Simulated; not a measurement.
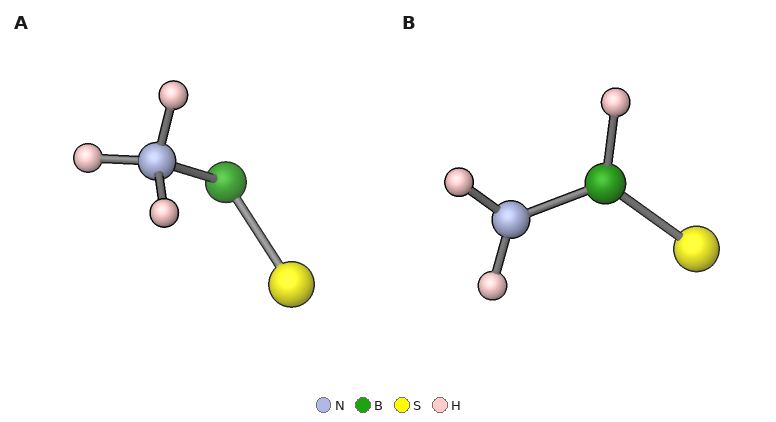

2 stationary structures of one formula. Charge −1, singlet. Geometries: PBE0-D4/def2-TZVPD. Electronic energies: RHF-CCSD(T) (frozen core)/def2-TZVPPD, without zero-point energy. No frequency run is at hand to confirm each as a minimum.

### Rank them by energy, lowest first.

B is lowest (Cs); A lies 314.4 kJ/mol above it (Cs).

Give E(B) − E(A) in kJ/mol at these levels too: r2SCAN-D4/def2-TZVPPD; RHF-CCSD(T) (frozen core)/def2-TZVPPD; PBE-D4/def2-TZVPPD; B3LYP-D4/def2-TZVPPD; ωB97M-V/def2-TZVPPD; PBE0-D4/def2-TZVPD; PBE0-D4/def2-TZVPPD.

| level | E(B) − E(A) (kJ/mol) |
| --- | --- |
| r2SCAN-D4/def2-TZVPPD | −324.7 |
| RHF-CCSD(T) (frozen core)/def2-TZVPPD | −314.4 |
| PBE-D4/def2-TZVPPD | −301.0 |
| B3LYP-D4/def2-TZVPPD | −322.5 |
| ωB97M-V/def2-TZVPPD | −330.2 |
| PBE0-D4/def2-TZVPD | −324.8 |
| PBE0-D4/def2-TZVPPD | −323.3 |

Timing: 14 timed runs behind this (inputs of 6 atoms) needed 1.6 to 31 s of wall time each (median 3.6 s), on 2 threads of Arm Neoverse V2. The hosts were shared, and the program was a development build.
